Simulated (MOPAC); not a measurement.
## BSiPNH7: frequency calculation (part 1 of 3)

The run: frequency calculation of BSiPNH7, SMILES B[SiH](N)P. Method and program: PM6-D3, closed shell, dispersion D3 (MOPAC 23.2.5).

The geometry was optimised with PM6-D3.

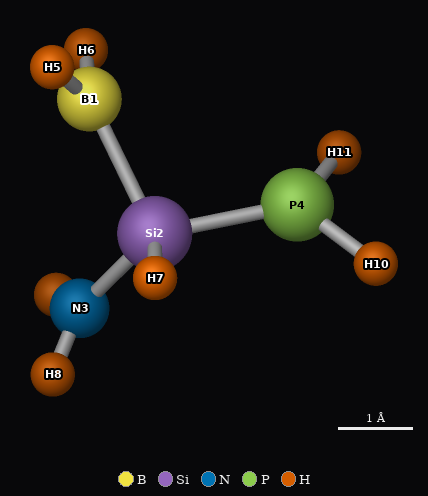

Figure 1. The structure (ball-and-stick view, seen on its broad side; atoms are numbered from 1 in the order of the input).

Input (calc.mop):
```
PM6-D3 FORCE THERMO(200,600,200) AUX(PRECISION=6) T=10M THREADS=1
job BH7NPSi

B     -0.800952 +1     1.506834 +1     0.266980 +1
Si     0.462469 +1    -0.074982 +1     0.163212 +1
N      0.248813 +1    -0.869908 +1     1.668669 +1
P      0.165265 +1    -0.802775 +1    -1.661847 +1
H     -0.320282 +1     2.589032 +1     0.343018 +1
H     -1.983203 +1     1.425962 +1     0.255644 +1
H      1.905669 +1     0.280928 +1     0.110370 +1
H      0.998746 +1    -1.161308 +1     2.281368 +1
H     -0.632394 +1    -1.141528 +1     2.078821 +1
H      1.185104 +1    -1.494994 +1    -2.421807 +1
H     -1.111621 +1    -1.202110 +1    -2.211317 +1
```

Launch command:
```bash
mopac calc.mop
```

Log:
```
MOPAC v23.2.5
PM6-D3 CALCULATION RESULTS

 *  PM6-D3     - CORRECT DISPERSION USING D3 METHOD
 *  FORCE      - FORCE CALCULATION SPECIFIED
 *  THREADS=1  - MULTI-THREADING NOT USED
 *  AUX        - OUTPUT AUXILIARY INFORMATION
 *  THERMO     - THERMODYNAMIC QUANTITIES TO BE CALCULATED
PM6-D3 FORCE THERMO(200,600,200) AUX(PRECISION=6) T=10M THREADS=1
 job BH7NPSi

   ATOM   CHEMICAL          X               Y               Z
  NUMBER   SYMBOL      (ANGSTROMS)     (ANGSTROMS)     (ANGSTROMS)

     1       B         -0.80095200  *   1.50683400  *   0.26698000  *
     2      Si          0.46246900  *  -0.07498200  *   0.16321200  *
     3       N          0.24881300  *  -0.86990800  *   1.66866900  *
     4       P          0.16526500  *  -0.80277500  *  -1.66184700  *
     5       H         -0.32028200  *   2.58903200  *   0.34301800  *
     6       H         -1.98320300  *   1.42596200  *   0.25564400  *
     7       H          1.90566900  *   0.28092800  *   0.11037000  *
     8       H          0.99874600  *  -1.16130800  *   2.28136800  *
     9       H         -0.63239400  *  -1.14152800  *   2.07882100  *
    10       H          1.18510400  *  -1.49499400  *  -2.42180700  *
    11       H         -1.11162100  *  -1.20211000  *  -2.21131700  *

          CARTESIAN COORDINATES

    NO.       ATOM           X           Y           Z

     1         B         -0.8010      1.5068      0.2670
     2        Si          0.4625     -0.0750      0.1632
     3         N          0.2488     -0.8699      1.6687
     4         P          0.1653     -0.8028     -1.6618
     5         H         -0.3203      2.5890      0.3430
     6         H         -1.9832      1.4260      0.2556
     7         H          1.9057      0.2809      0.1104
     8         H          0.9987     -1.1613      2.2814
     9         H         -0.6324     -1.1415      2.0788
    10         H          1.1851     -1.4950     -2.4218
    11         H         -1.1116     -1.2021     -2.2113

           Empirical Formula: H7 N B Si P  =    11 atoms

      MOLECULAR POINT GROUP   :   C1

      RHF CALCULATION, NO. OF DOUBLY OCCUPIED LEVELS = 12

          HEAT OF FORMATION =     -87.502498 KCALS/MOLE

          CARTESIAN COORDINATE DERIVATIVES

   NUMBER  ATOM         X            Y            Z

     1       B     -0.009441    -0.010880     0.015240
     2      Si      0.006473    -0.000744     0.016593
     3       N     -0.009990     0.005788     0.020213
     4       P      0.013021    -0.010940    -0.022252
     5       H      0.000325     0.005292    -0.004087
     6       H     -0.007211     0.002110    -0.004225
     7       H      0.008536    -0.005607    -0.006813
     8       H      0.011139    -0.003658    -0.011907
     9       H     -0.000058    -0.011209     0.001886
    10       H     -0.026311     0.015761     0.014681
    11       H      0.013517     0.014089    -0.019329

 DIPOLE           X         Y         Z       TOTAL
 POINT-CHG.     0.929    -1.069     1.253     1.891
 HYBRID         0.559     1.555     0.628     1.768
 SUM            1.488     0.486     1.881     2.447

          GRADIENT NORM =   0.06836

          MOLECULAR WEIGHT =   90.93

          ROTATIONAL CONSTANTS IN CM(-1)

          A =    0.20355496   B =    0.10361541   C =    0.07770084

           PRINCIPAL MOMENTS OF INERTIA IN UNITS OF 10**(-40)*GRAM-CM**2

          A =      137.5194   B =      270.1601   C =      360.2632

          ORIENTATION OF MOLECULE IN FORCE CALCULATION

    NO.       ATOM         X         Y         Z

     1          B      -1.9913    0.2104   -0.4890
     2         Si       0.0358    0.2104   -0.4890
     3          N       0.4458    1.8765   -0.4890
     4          P       0.5119   -1.1706    0.8583
     5          H      -2.5401   -0.1638   -1.4722
     6          H      -2.6645    0.5560    0.4230
     7          H       0.6602   -0.3460   -1.7189
     8          H       1.1093    2.3097   -1.1174
     9          H       0.0876    2.5779    0.1421
    10          H       1.7266   -1.9567    0.8016
    11          H       0.0558   -1.2005    2.2305

    FIRST DERIVATIVES WILL BE USED IN THE CALCULATION OF SECOND DERIVATIVES

          ESTIMATED TIME TO COMPLETE CALCULATION =        0.26 SECONDS

    FOR POINT-GROUP C1   THERE ARE   1 UNIQUE SYMMETRY FUNCTIONS.

 STEP:   1 TIME =     0.01 SECS, INTEGRAL =      0.01 TIME LEFT:    599.99
 STEP:   2 TIME =     0.00 SECS, INTEGRAL =      0.01 TIME LEFT:    599.98
 STEP:   3 TIME =     0.01 SECS, INTEGRAL =      0.02 TIME LEFT:    599.98
 STEP:   4 TIME =     0.00 SECS, INTEGRAL =      0.02 TIME LEFT:    599.97
 STEP:   5 TIME =     0.00 SECS, INTEGRAL =      0.03 TIME LEFT:    599.97
 STEP:   6 TIME =     0.01 SECS, INTEGRAL =      0.04 TIME LEFT:    599.96
 STEP:   7 TIME =     0.00 SECS, INTEGRAL =      0.04 TIME LEFT:    599.96
 STEP:   8 TIME =     0.00 SECS, INTEGRAL =      0.04 TIME LEFT:    599.95
 STEP:   9 TIME =     0.01 SECS, INTEGRAL =      0.05 TIME LEFT:    599.95
 STEP:  10 TIME =     0.00 SECS, INTEGRAL =      0.05 TIME LEFT:    599.94
 STEP:  11 TIME =     0.01 SECS, INTEGRAL =      0.06 TIME LEFT:    599.93
 STEP:  12 TIME =     0.00 SECS, INTEGRAL =      0.07 TIME LEFT:    599.93
 STEP:  13 TIME =     0.00 SECS, INTEGRAL =      0.07 TIME LEFT:    599.93
 STEP:  14 TIME =     0.00 SECS, INTEGRAL =      0.07 TIME LEFT:    599.92
 STEP:  15 TIME =     0.01 SECS, INTEGRAL =      0.08 TIME LEFT:    599.91
 STEP:  16 TIME =     0.00 SECS, INTEGRAL =      0.09 TIME LEFT:    599.91
 STEP:  17 TIME =     0.00 SECS, INTEGRAL =      0.09 TIME LEFT:    599.91
 STEP:  18 TIME =     0.01 SECS, INTEGRAL =      0.10 TIME LEFT:    599.90
 STEP:  19 TIME =     0.00 SECS, INTEGRAL =      0.10 TIME LEFT:    599.89
 STEP:  20 TIME =     0.00 SECS, INTEGRAL =      0.11 TIME LEFT:    599.89
 STEP:  21 TIME =     0.00 SECS, INTEGRAL =      0.11 TIME LEFT:    599.89
 STEP:  22 TIME =     0.01 SECS, INTEGRAL =      0.12 TIME LEFT:    599.88
 STEP:  23 TIME =     0.00 SECS, INTEGRAL =      0.12 TIME LEFT:    599.88
 STEP:  24 TIME =     0.00 SECS, INTEGRAL =      0.12 TIME LEFT:    599.87
 STEP:  25 TIME =     0.01 SECS, INTEGRAL =      0.13 TIME LEFT:    599.86
 STEP:  26 TIME =     0.00 SECS, INTEGRAL =      0.14 TIME LEFT:    599.86
 STEP:  27 TIME =     0.00 SECS, INTEGRAL =      0.14 TIME LEFT:    599.86
 STEP:  28 TIME =     0.00 SECS, INTEGRAL =      0.14 TIME LEFT:    599.85
 STEP:  29 TIME =     0.01 SECS, INTEGRAL =      0.15 TIME LEFT:    599.84
 STEP:  30 TIME =     0.00 SECS, INTEGRAL =      0.16 TIME LEFT:    599.84
 STEP:  31 TIME =     0.00 SECS, INTEGRAL =      0.16 TIME LEFT:    599.84
 STEP:  32 TIME =     0.00 SECS, INTEGRAL =      0.16 TIME LEFT:    599.83
 STEP:  33 TIME =     0.01 SECS, INTEGRAL =      0.17 TIME LEFT:    599.82

(To convert to Hartree/Bohr^2, multiply by (10^(-21) x N x a0^2)/(4.184 x 627.51) =  0.0642)

           FORCE MATRIX IN MILLIDYNES/ANGSTROM

                  B  1      Si  2       N  3       P  4       H  5       H  6
 ------------------------------------------------------------------------------
     B    1   8.348964
    Si    2   1.792013  12.080229
     N    3   0.189207   4.213907  10.043454
     P    4   0.191836   6.733328   0.204490  11.720468
     H    5   4.386736   0.257330   0.049460   0.052474   4.544896
     H    6   4.407868   0.217830   0.035839   0.043602   0.288224   4.563172
     H    7   0.139643   2.489470   0.243525   0.242635   0.027007   0.034946
     H    8   0.053225   0.474838   3.960055   0.018886   0.016676   0.006760
     H    9   0.025060   0.460817   4.007355   0.017971   0.006198   0.010121
     H   10   0.087099   0.257080   0.029640   4.153729   0.026811   0.013191
     H   11   0.018434   0.259832   0.022338   4.201071   0.006276   0.003922

                  H  7       H  8       H  9       H 10       H 11
 ------------------------------------------------------------------
     H    7   2.647909
     H    8   0.025979   4.522420
     H    9   0.027204   0.660209   4.552631
     H   10   0.025543   0.008309   0.004350   4.411014
     H   11   0.074124   0.003132   0.007032   0.306783   4.455003

          HEAT OF FORMATION =     -87.502498 KCALS/MOLE

          ZERO POINT ENERGY      45.088 KCAL/MOL

           NORMAL COORDINATE ANALYSIS (Total motion = 1 Angstrom)

   Root No.       1         2         3         4         5         6         7         8

                 1 A       2 A       3 A       4 A       5 A       6 A       7 A       8 A

                 142.6     168.3     188.8     214.7     256.6     287.1     384.4     420.7

   x  B    1   -0.0112   -0.0421    0.0153   -0.0053   -0.0147   -0.0246    0.0064   -0.0080
   y  B    1    0.1020   -0.0156    0.0116   -0.0091   -0.0070    0.0069   -0.0012    0.0073
   z  B    1   -0.0575   -0.0335    0.0158   -0.0225    0.0047    0.0030    0.0002    0.0123
   x Si    2   -0.0121   -0.0386    0.0149   -0.0099   -0.0071   -0.0074    0.0115   -0.0043
   y Si    2   -0.0298   -0.0079   -0.0087    0.0233    0.0026    0.0017    0.0067    0.0027
   z Si    2    0.0112   -0.0123   -0.0112    0.0488    0.0020    0.0080    0.0018    0.0081
   x  N    3   -0.0532    0.0577   -0.0218    0.0108    0.0145    0.0124   -0.0018   -0.0022
   y  N    3   -0.0184   -0.0303    0.0005    0.0183   -0.0024   -0.0006    0.0136    0.0029
   z  N    3    0.0029    0.0437   -0.0048   -0.0490   -0.0075   -0.0091    0.0001   -0.0028
   x  P    4    0.0392    0.0194   -0.0057    0.0032    0.0028    0.0085   -0.0223    0.0174
   y  P    4   -0.0089    0.0257   -0.0009   -0.0220    0.0034   -0.0117   -0.0312   -0.0080
   z  P    4    0.0139    0.0034    0.0036   -0.0022   -0.0007   -0.0073   -0.0052   -0.0092
   x  H    5   -0.0049   -0.0193   -0.0190    0.0785   -0.0125   -0.0449    0.0198    0.1216
   y  H    5    0.1832    0.0687    0.2341    0.0538    0.1488   -0.0448    0.0146   -0.0131
   z  H    5   -0.0917   -0.0786   -0.0491   -0.0943   -0.0554    0.0350   -0.0134   -0.0549
   x  H    6   -0.0156   -0.0647    0.0426   -0.0807   -0.0168   -0.0029   -0.0070   -0.1167
   y  H    6    0.1691   -0.1075   -0.1612   -0.1077   -0.1902    0.1089   -0.0093   -0.0078
   z  H    6   -0.0865   -0.0157    0.1021   -0.0417    0.0728   -0.0195   -0.0069   -0.0650
   x  H    7   -0.0033   -0.0823    0.0306   -0.0168    0.0092    0.0315   -0.0559   -0.1202
   y  H    7   -0.0301   -0.0040    0.0141    0.0092   -0.0131    0.0457   -0.0283    0.0298
   z  H    7    0.0149   -0.0354   -0.0121    0.0481    0.0165    0.0065   -0.0166   -0.0617
   x  H    8   -0.0287   -0.0112   -0.1163   -0.0636    0.2200    0.0567   -0.0246    0.0199
   y  H    8   -0.0094   -0.0325    0.0364   -0.0308   -0.0636   -0.0349    0.0390   -0.0104
   z  H    8    0.0356   -0.0311   -0.0801   -0.1637    0.1673    0.0136   -0.0056    0.0108
   x  H    9   -0.0969    0.1914    0.0404    0.1108   -0.1586   -0.0060   -0.0384   -0.0071
   y  H    9   -0.0224   -0.0459   -0.0264    0.0616    0.0502    0.0266    0.0064    0.0121
   z  H    9   -0.0172    0.1361    0.0600   -0.0428   -0.1644   -0.0510   -0.0109   -0.0162
   x  H   10    0.0404    0.0591    0.0268    0.0143    0.0040    0.1808    0.1558   -0.0741
   y  H   10   -0.0026    0.0874    0.0424   -0.0009    0.0065    0.2410    0.2324   -0.1548
   z  H   10   -0.0513   -0.0026    0.1073   -0.0820   -0.0236    0.1803    0.0575    0.1962
   x  H   11    0.0997    0.0560   -0.1089    0.0433    0.0237   -0.1797    0.2733   -0.1212
   y  H   11   -0.0216    0.0523   -0.0010   -0.1143   -0.0071   -0.0966    0.3403    0.1958
   z  H   11    0.0330    0.0160   -0.0300    0.0087    0.0058   -0.0702    0.1048   -0.0459

   Root No.       9        10        11        12        13        14        15        16

                 9 A      10 A      11 A      12 A      13 A      14 A      15 A      16 A

                 535.1     595.1     650.5     679.2     727.5     798.4     850.5     871.0

   x  B    1    0.0386    0.1148   -0.0069   -0.0298    0.0070   -0.0261    0.0033    0.0001
   y  B    1    0.0155   -0.0070    0.0052    0.0092    0.0017   -0.0131    0.0008   -0.0927
   z  B    1    0.0399   -0.0107    0.0048    0.0302    0.0048   -0.0162   -0.0058    0.0346
   x Si    2   -0.0030   -0.0430    0.0015    0.0168   -0.0191    0.0548    0.0041   -0.0014
   y Si    2   -0.0055    0.0003    0.0002   -0.0077    0.0050    0.0083    0.0073   -0.0069
   z Si    2   -0.0076    0.0119   -0.0040   -0.0085    0.0243    0.0461    0.0165    0.0020
   x  N    3   -0.0011   -0.0266   -0.0453   -0.0182    0.0199   -0.0381    0.0034    0.0104
   y  N    3   -0.0170   -0.0214    0.0245   -0.0147   -0.0355   -0.0684   -0.0542    0.0203
   z  N    3   -0.0033    0.0172   -0.0473    0.0246   -0.0195    0.0008   -0.0276   -0.0058
   x  P    4   -0.0101   -0.0023    0.0008   -0.0050    0.0018   -0.0138   -0.0051   -0.0050
   y  P    4    0.0111    0.0093   -0.0086    0.0085    0.0121    0.0349    0.0034    0.0067
   z  P    4   -0.0007   -0.0143    0.0062   -0.0076   -0.0260   -0.0357    0.0048   -0.0036
   x  H    5    0.2253    0.0556    0.0240    0.0687    0.0211   -0.1121   -0.0362    0.0039
   y  H    5   -0.0237    0.0157   -0.0194   -0.0037    0.0020    0.0321   -0.0010    0.3242
   z  H    5   -0.0542    0.0145   -0.0031   -0.0226   -0.0029    0.0164    0.0170   -0.1258
   x  H    6   -0.1366    0.1871   -0.0216   -0.1434    0.0053    0.0093    0.0046    0.0038
   y  H    6   -0.0275    0.0279   -0.0219    0.0012    0.0010    0.0233   -0.0117    0.3313
   z  H    6   -0.0768    0.0306    0.0031   -0.0523    0.0038   -0.0011    0.0012   -0.1240
   x  H    7   -0.0868   -0.0014    0.0760    0.2220    0.2655   -0.2376    0.0409    0.0040
   y  H    7   -0.0405    0.0421    0.0018    0.0707   -0.1007   -0.1629    0.4935    0.0323
   z  H    7   -0.0306    0.0120    0.0294    0.0549    0.2063   -0.0182   -0.1820   -0.0121
   x  H    8   -0.0042    0.0656    0.2429   -0.0002   -0.0501    0.0356   -0.0041    0.0273
   y  H    8    0.0485   -0.2051   -0.0321   -0.1700    0.1319   -0.1281    0.0363    0.0368
   z  H    8    0.0438   -0.0278    0.2191   -0.0799    0.0368    0.0260    0.0351    0.0271
   x  H    9   -0.0543    0.1044    0.2806    0.0780   -0.0892    0.0457   -0.0613    0.0045
   y  H    9   -0.0682    0.1040   -0.0772    0.1078   -0.1563   -0.0508   -0.1316    0.0022
   z  H    9    0.0302   -0.0604    0.2526   -0.0720    0.0703    0.0315    0.0323    0.0119
   x  H   10    0.0534    0.0089    0.0090   -0.0038   -0.0186    0.0006   -0.0046   -0.0197
   y  H   10    0.1085    0.0262    0.0026    0.0103   -0.0205    0.0542    0.0090   -0.0178
   z  H   10   -0.0604    0.0302    0.0124   -0.0296    0.0513   -0.0352   -0.0755   -0.0191
   x  H   11   -0.0009   -0.0131    0.0269    0.0362   -0.0096   -0.0345    0.0199    0.0237
   y  H   11   -0.1147    0.0694    0.0081    0.0406    0.1068    0.0182    0.0449   -0.0094
   z  H   11   -0.0030   -0.0149    0.0157    0.0062   -0.0234   -0.0423    0.0108    0.0052

   Root No.      17        18        19        20        21        22        23        24

                17 A      18 A      19 A      20 A      21 A      22 A      23 A      24 A

                1015.5    1043.6    1078.1    1555.9    2128.6    2760.5    2774.6    2798.7
```

The MOPAC run behind this (11 atoms in its input) took 0.2 s of wall time on one thread of Intel Xeon 6975P-C (Granite Rapids). The host was shared, so the time is rough.
